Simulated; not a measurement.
# Nudged elastic band, with input and output: BNH5ClO (part 2 of 2)

The same run, continued: BNH5ClO; RKS B3LYP-D4/6-31G*. It belongs to a series of runs on one base structure; here: band between the two ends.

Geometry of the input (Å):
```
B  0.1344  -0.3668  -0.1953
H  0.1020  -0.8327  0.8971
N  1.3159  -0.2023  -0.8998
H  2.2160  -0.3783  -0.4760
H  1.3632  0.1944  -1.8287
Cl -1.4302  0.0164  -1.0081
O  -0.2484  2.1403  1.2663
H  -0.8403  2.1907  0.4987
H  -0.7582  1.6146  1.9023
```

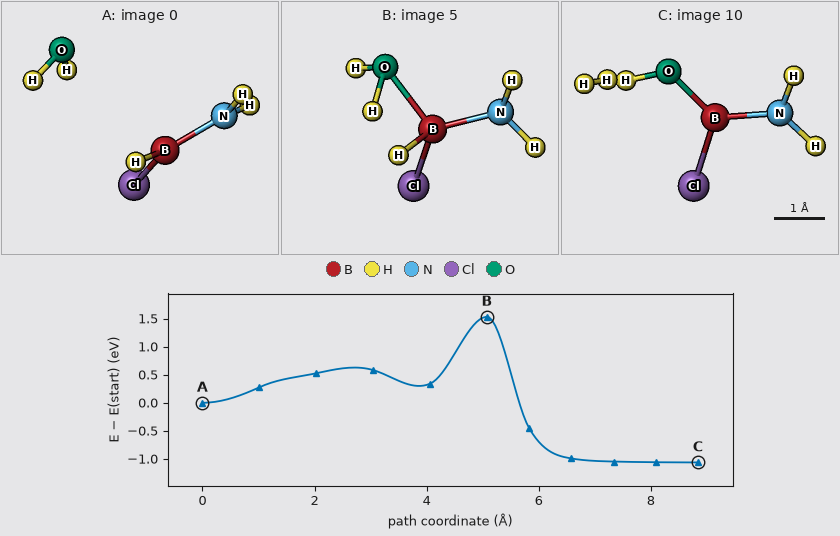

Figure 1. Images of the last band (counted from 0; ball-and-stick, seen at a tilt) above the energy along the path; the line is a cubic interpolation that uses the forces. The highest image is number 5, 1.532 eV above the start and 2.595 eV above the end (the climbing image); the end lies 1.063 eV below the start. The path is 8.84 Å long. The band converged in 37 iterations.

```
Total energy: -16818.18422446 eV, -618.0568704744 hartree
Atom 0 at     0.030880     0.290712    -0.022137 Å, force    -0.000041     0.000011     0.000173 eV/Å
Atom 1 at     0.085653    -0.121162     1.312671 Å, force    -0.000002     0.000029    -0.000089 eV/Å
Atom 2 at     1.213259     0.127126    -0.805243 Å, force    -0.000050    -0.000040    -0.000087 eV/Å
Atom 3 at     1.369752    -0.758579    -1.266651 Å, force     0.000052     0.000002     0.000004 eV/Å
Atom 4 at     2.075361     0.545073    -0.479303 Å, force     0.000010     0.000014     0.000046 eV/Å
Atom 5 at    -1.509068    -0.461754    -0.665987 Å, force    -0.000002     0.000004     0.000001 eV/Å
Atom 6 at    -0.175337     1.778041     0.469021 Å, force     0.000035     0.000084    -0.000069 eV/Å
Atom 7 at    -1.088236     2.058565     0.274650 Å, force    -0.000006    -0.000021     0.000010 eV/Å
Atom 8 at    -0.148062     0.918281     1.339381 Å, force     0.000004    -0.000083     0.000012 eV/Å
Dipole moment:     0.238379     0.204137     0.244222 e Å
this run last wrote the band of iteration 37 to [file]
```

The last band as extended XYZ (Å, eV, eV/Å)
```
9
Properties=species:S:1:pos:R:3:forces:R:3 image=0 energy=-16819.71579
B     0.1344   -0.3668   -0.1953   -0.0162  -0.0174  -0.0047
H     0.1020   -0.8327    0.8971   -0.0010   0.0061  -0.0002
N     1.3159   -0.2023   -0.8998   -0.0039   0.0122  -0.0100
H     2.2160   -0.3783   -0.4760   -0.0005  -0.0006   0.0043
H     1.3632    0.1944   -1.8287    0.0014  -0.0022   0.0011
Cl   -1.4302    0.0164   -1.0081    0.0214   0.0010   0.0107
O    -0.2484    2.1403    1.2663   -0.0300  -0.0157  -0.0090
H    -0.8403    2.1907    0.4987    0.0160   0.0016   0.0250
H    -0.7582    1.6146    1.9023    0.0127   0.0149  -0.0172
9
Properties=species:S:1:pos:R:3:forces:R:3 image=1 energy=-16819.43988
B     0.0826   -0.1556   -0.0375   -0.0222  -0.0853  -0.0927
H     0.0115   -0.7892    0.9715    0.0148  -0.0566  -0.0714
N     1.2911   -0.0228   -0.7343   -0.0703  -0.0506  -0.1139
H     2.0835   -0.6126   -0.5521    0.2406   0.0866   0.2669
H     1.4093    0.5881   -1.5277   -0.0804  -0.1464  -0.2146
Cl   -1.5049    0.0179   -0.9731   -0.0201   0.0838  -0.0088
O    -0.1454    1.7730    0.8450   -0.0110   0.0907   0.0852
H    -0.9837    1.9846    0.3986   -0.0114   0.0652   0.0820
H    -0.3899    1.5929    1.7661   -0.0400   0.0126   0.0674
9
Properties=species:S:1:pos:R:3:forces:R:3 image=2 energy=-16819.19015
B     0.1245    0.0067    0.1383    0.0028   0.0317   0.0010
H    -0.0131   -0.6755    1.1141   -0.0132  -0.0311  -0.0378
N     1.4188    0.0566   -0.5215    0.0151   0.0400   0.0241
H     1.6267   -0.7822   -1.0550    0.0854  -0.0809   0.1310
H     1.5507    0.8500   -1.1408   -0.0921   0.0240  -0.1381
Cl   -1.4789   -0.1383   -0.9423   -0.0129   0.0711  -0.0289
O    -0.1193    1.6082    0.6818    0.0007  -0.0210   0.0076
H    -0.9565    1.8690    0.2434   -0.0129  -0.0182   0.0255
H    -0.2986    1.5817    1.6384    0.0270  -0.0156   0.0156
9
Properties=species:S:1:pos:R:3:forces:R:3 image=3 energy=-16819.13347
B     0.1226   -0.1106    0.1475   -0.0007  -0.0420  -0.0117
H     0.0198   -0.5484    1.2593    0.0245   0.0631   0.0405
N     1.3594   -0.1131   -0.6038   -0.0256  -0.0495  -0.0364
H     1.3040   -0.4958   -1.5377   -0.0976   0.1048  -0.1703
H     1.8950    0.7455   -0.6208    0.1302  -0.0639   0.1892
Cl   -1.4449   -0.3918   -0.8394    0.0155  -0.0976   0.0418
O    -0.1091    1.6903    0.6426   -0.0115   0.0525  -0.0073
H    -0.9012    1.9469    0.1348   -0.0072   0.0334  -0.0112
H    -0.3915    1.6533    1.5739   -0.0276  -0.0008  -0.0349
9
Properties=species:S:1:pos:R:3:forces:R:3 image=4 energy=-16819.37598
B     0.1261   -0.1430    0.0335    0.0862  -0.4190   0.0758
H     0.1552   -0.2222    1.2293    0.0657  -0.1197  -0.0536
N     1.2857   -0.0786   -0.7321    0.0650  -0.2007   0.1163
H     1.3474   -0.4554   -1.6619   -0.0350   0.2512  -0.3428
H     2.1596    0.2537   -0.3507    0.0315  -0.1794   0.0351
Cl   -1.4514   -0.5551   -0.7419    0.0598  -0.0903  -0.0403
O    -0.2692    2.0520    0.6585   -0.0639   0.1972   0.1452
H    -1.1849    2.1332    0.3486   -0.0492   0.0271   0.0046
H    -0.3143    1.3916    1.3732   -0.1601   0.5337   0.0597
9
Properties=species:S:1:pos:R:3:forces:R:3 image=5 energy=-16818.18402
B     0.0309    0.2907   -0.0221    0.0000   0.0000   0.0002
H     0.0857   -0.1212    1.3127    0.0000   0.0000  -0.0001
N     1.2133    0.1271   -0.8052   -0.0001   0.0000  -0.0001
H     1.3698   -0.7586   -1.2667    0.0001   0.0000   0.0000
H     2.0754    0.5451   -0.4793    0.0000   0.0000   0.0000
Cl   -1.5091   -0.4618   -0.6660    0.0000   0.0000   0.0000
O    -0.1753    1.7780    0.4690    0.0000   0.0001  -0.0001
H    -1.0882    2.0586    0.2747    0.0000   0.0000   0.0000
H    -0.1481    0.9183    1.3394    0.0000  -0.0001   0.0000
9
Properties=species:S:1:pos:R:3:forces:R:3 image=6 energy=-16820.16982
B    -0.0227    0.5644   -0.3558   -0.1323   0.6841  -0.8259
H     0.0430   -0.1472    1.6096   -0.0284  -0.0230   0.7774
N     1.2326    0.0980   -0.7520    0.0177  -0.0770   0.0972
H     1.3729   -0.7771   -1.2313   -0.0236  -0.0630   0.0761
H     2.0826    0.5681   -0.4755   -0.0067   0.0885  -0.0845
Cl   -1.4906   -0.4196   -0.7471    0.0356   0.0376  -0.0867
O    -0.1634    1.8272    0.1911    0.0199   0.1307  -0.7283
H    -1.0935    2.0743    0.2802   -0.0407   0.0161   0.0209
H    -0.1067    0.5883    1.6372    0.1585  -0.7940   0.7538
9
Properties=species:S:1:pos:R:3:forces:R:3 image=7 energy=-16820.70850
B    -0.0190    0.6443   -0.5563   -0.0012   0.0189  -0.0504
H    -0.0094   -0.2820    2.0629   -0.0026  -0.0351   0.1164
N     1.2440    0.1019   -0.8064    0.0004   0.0046  -0.0194
H     1.3851   -0.8120   -1.2060    0.0010  -0.0046   0.0001
H     2.0885    0.5930   -0.5502   -0.0013   0.0132  -0.0291
Cl   -1.4861   -0.3343   -0.9534    0.0001   0.0156  -0.0435
O    -0.1533    1.8890   -0.0094   -0.0016   0.0153  -0.0485
H    -1.0787    2.1252    0.1403   -0.0006   0.0084  -0.0286
H    -0.1168    0.4512    2.0349    0.0057  -0.0362   0.1030
9
Properties=species:S:1:pos:R:3:forces:R:3 image=8 energy=-16820.76342
B     0.0056    0.6318   -0.6724    0.0004  -0.0006  -0.0031
H    -0.1700   -0.1781    2.6536   -0.0040   0.0031   0.0211
N     1.2711    0.0893   -0.9104    0.0006   0.0003  -0.0047
H     1.4176   -0.7954   -1.3698    0.0009   0.0015  -0.0070
H     2.1112    0.5558   -0.5995    0.0004  -0.0004  -0.0030
Cl   -1.4565   -0.2695   -1.2341    0.0007   0.0020  -0.0094
O    -0.1343    1.8238   -0.0197    0.0001  -0.0025  -0.0001
H    -1.0603    2.0847    0.0741    0.0000  -0.0021  -0.0011
H    -0.1302    0.4339    2.2346    0.0009  -0.0013   0.0073
9
Properties=species:S:1:pos:R:3:forces:R:3 image=9 energy=-16820.77547
B     0.0387    0.5864   -0.7547    0.0001  -0.0006  -0.0006
H    -0.3229    0.1029    3.0318   -0.0012   0.0034   0.0048
N     1.3040    0.0617   -1.0303    0.0003  -0.0001  -0.0017
H     1.4561   -0.7309   -1.6335    0.0006   0.0011  -0.0035
H     2.1384    0.4529   -0.6170    0.0002  -0.0009  -0.0005
Cl   -1.4124   -0.1695   -1.5219    0.0006   0.0011  -0.0035
O    -0.1096    1.6548    0.0843    0.0002  -0.0023   0.0012
H    -1.0342    1.9189    0.1836   -0.0001  -0.0024   0.0015
H    -0.2040    0.4991    2.4141   -0.0005   0.0007   0.0023
9
Properties=species:S:1:pos:R:3:forces:R:3 image=10 energy=-16820.77889
B     0.0645    0.5452   -0.8290   -0.0131  -0.0092  -0.0067
H    -0.4365    0.3673    3.3148    0.0032   0.0030  -0.0101
N     1.3303    0.0426   -1.1414    0.0050  -0.0008  -0.0006
H     1.4968   -0.6147   -1.8867   -0.0005   0.0010   0.0004
H     2.1508    0.3172   -0.6204   -0.0027   0.0003  -0.0001
Cl   -1.3592    0.0056   -1.8041    0.0108   0.0061   0.0066
O    -0.1061    1.4317    0.1966    0.0030   0.0026  -0.0004
H    -1.0286    1.7005    0.3015   -0.0031   0.0001   0.0002
H    -0.2577    0.5810    2.6250   -0.0026  -0.0030   0.0108
```

Results in brief

```json
{"quantity": "outcome", "value": "converged"}
{"quantity": "highest image above the start", "value": "1.532 eV"}
{"quantity": "highest image above the end", "value": "2.595 eV"}
{"quantity": "wall time", "value": "12 min"}
{"quantity": "peak memory", "value": "0.18 GiB"}
```

Remarks

Whether the highest image is a saddle point, and of what order, was not checked.

Hardware used: one thread of Intel Xeon Platinum 8488C (Sapphire Rapids). The host was shared, and the program was a development build.
